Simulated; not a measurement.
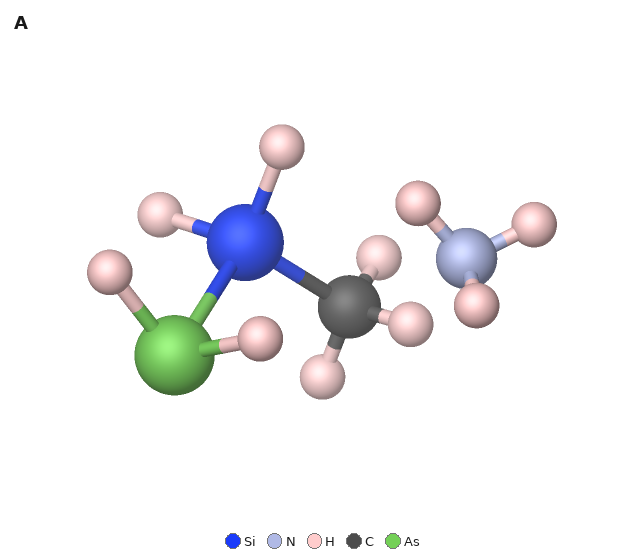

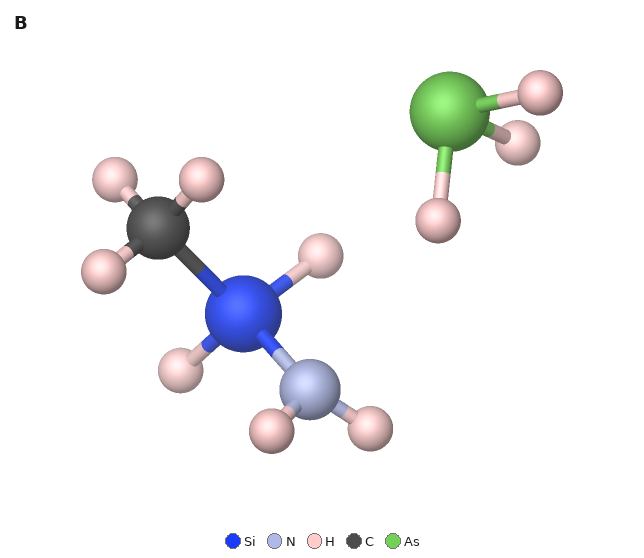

2 stationary structures of one formula. Geometries: PBE0-D4/def2-TZVP. Electronic energies: CCSD(T)/CBS (MP2 limit from def2-TZVPP and def2-QZVPP plus CCSD(T) − MP2), without zero-point energy. Each is one conformer, not always the lowest.

> Rank them by energy, lowest first.

B is lowest (a minimum); A lies 11.2 kJ/mol above it (a minimum).
